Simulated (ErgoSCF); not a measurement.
**One shape, several levels: BH3Cl− (SMILES [BH3-]Cl)**

Wanted: a comparison of 3 runs (HF/def2-SVP, HF/pcseg-2, PBE0/def2-SVP) of BH3Cl−. 

Program for the calculation: ErgoSCF 3.8.

### Step 1. The structure to begin with

BH3Cl− has 5 atoms, charge -1, and is taken as a singlet. SMILES: `[BH3-]Cl`. Geometry: relaxed at GFN2-xTB.

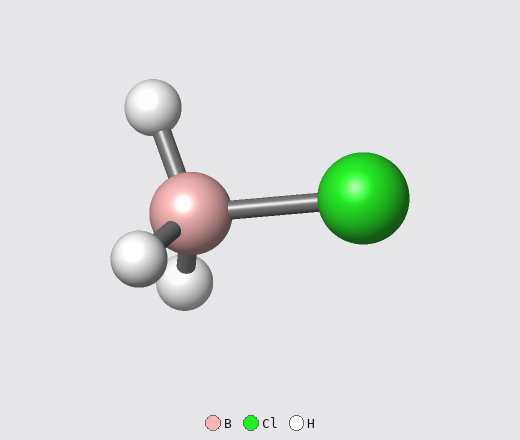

Viewed from a chosen angle; boron pink, chlorine green, hydrogen white.

### Step 2. The energy at HF/def2-SVP (run 1)

Contents of input.ego:

```
set_nthreads("env")
molecule_inline
B    0.15569454  -0.09046119   0.25687047
Cl  -1.59844374   0.93815453  -2.63989070
H    2.31128623  -0.48116207  -0.38374668
H   -0.86946299  -1.98676356   1.00671380
H    0.00094486   1.62023228   1.76007202
EOF
scf.max_number_of_iterations = 120
scf.use_diagonalization = 1
tmpdir = "."
basis = "def2-SVP"
charge = -1
scf.output_mulliken_pop = 1
run "HF"
```

The basis set def2-SVP is read from a file made from the Basis Set Exchange's data (not shown).

Started as:

```
$ ergo < input.ego
```

What it wrote:

```text
[...]
INSC SCF_general constructor, number of basis functions: 47
[...]
INSC Energy   1 =       -209.29348235099
[...]
INDE E_LUMO =          0.43809482727
[...]
INSC Energy  24 =       -485.80041199475  ( diff     -0.000000000000796 )
[...]
RESC CONVERGED after  24 iterations.
RESC FINAL ENERGY:       -485.80041199475
[...]
INSC SCF: dipole_moment_x [atomic units] =       0.44544274
INSC SCF: dipole_moment_y [atomic units] =      -0.26133143
INSC SCF: dipole_moment_z [atomic units] =       0.73561899
[...]
```

Run time: 6 s. Hardware: 1 thread of AMD EPYC 9R45 (Zen 5), shared host; peak memory 0.27 GiB.

### Step 3. A single-point energy at HF/pcseg-2 (run 2)

Contents of input.ego:

```
set_nthreads("env")
molecule_inline Angstrom
B  0.082390 -0.047870 0.135930
Cl -0.845860 0.496450 -1.396970
H  1.223080 -0.254620 -0.203070
H  -0.460100 -1.051350 0.532730
H  0.000500 0.857390 0.931390
EOF
scf.use_diagonalization = 1
scf.max_number_of_iterations = 120
charge = -1
basis = "pcseg-2"
tmpdir = "."
scf.output_mulliken_pop = 1
run "HF"
```

The basis set pcseg-2 is read from a file made from the Basis Set Exchange's data (not shown).

Started as:

```
$ ergo < input.ego
```

What it wrote:

```text
[...]
INSC SCF_general constructor, number of basis functions: 106
[...]
INSC Energy   1 =       -107.28646378799
[...]
INDE E_LUMO =          0.30738298074
[...]
INSC Energy  15 =       -485.99425716416  ( diff     -0.000000000002046 )
[...]
RESC CONVERGED after  15 iterations.
RESC FINAL ENERGY:       -485.99425716416
[...]
INSC SCF: dipole_moment_x [atomic units] =       0.52199232
INSC SCF: dipole_moment_y [atomic units] =      -0.30626217
INSC SCF: dipole_moment_z [atomic units] =       0.86204809
[...]
```

Run time: 71 s. Hardware: 1 thread of AMD EPYC 9R45 (Zen 5), shared host; peak memory 0.27 GiB.

### Step 4. A single-point energy at PBE0/def2-SVP (run 3)

Contents of run.inp:

```
# single point, BClH3
set_nthreads(1)
XC.sparse_mode = 0
scf.max_number_of_iterations = 120
scf.output_mulliken_pop = 1
scf.use_diagonalization = 1
tmpdir = "."
charge = -1
XC.radint = 1e-11
XC.angint = 41
basis = "def2-SVP"
molecule_inline
B    0.15569454  -0.09046119   0.25687047
Cl  -1.59844374   0.93815453  -2.63989070
H    2.31128623  -0.48116207  -0.38374668
H   -0.86946299  -1.98676356   1.00671380
H    0.00094486   1.62023228   1.76007202
EOF
run "PBE0"
```

The basis set def2-SVP is read from a file made from the Basis Set Exchange's data (not shown).

Started as:

```
$ ergo < run.inp
```

What it wrote:

```text
[...]
INDF Weighted mixed functional:
[...]
INSC Energy   1 =       -214.84546325389
[...]
INDE E_LUMO =          0.31869261077
[...]
INSC Energy  20 =       -486.55377076640  ( diff     -0.000000000001364 )
[...]
RESC CONVERGED after  20 iterations.
RESC FINAL ENERGY:       -486.55377076640
[...]
INSC SCF: dipole_moment_x [atomic units] =       0.40832943
INSC SCF: dipole_moment_y [atomic units] =      -0.23975432
INSC SCF: dipole_moment_z [atomic units] =       0.67438344
[...]
```

Wall time 7.5 s (1 thread of AMD EPYC 9R45 (Zen 5), shared host); peak memory 0.27 GiB.

### Step 5. All runs side by side

| run | level | integration grid | radint | energy (Eh) | wall time |
| --- | --- | --- | --- | --- | --- |
| 1 | HF/def2-SVP | – | – | -485.800412 | 6 s |
| 2 | HF/pcseg-2 | – | – | -485.994257 | 71 s |
| 3 | PBE0/def2-SVP | Turbo | 1e-11 | -486.553771 | 7.5 s |

### Step 6. Summary of results

```
           quantity          value
run 3: total energy  -486.55377 Eh
```

All runs together took 84 s, the longest 71 s.
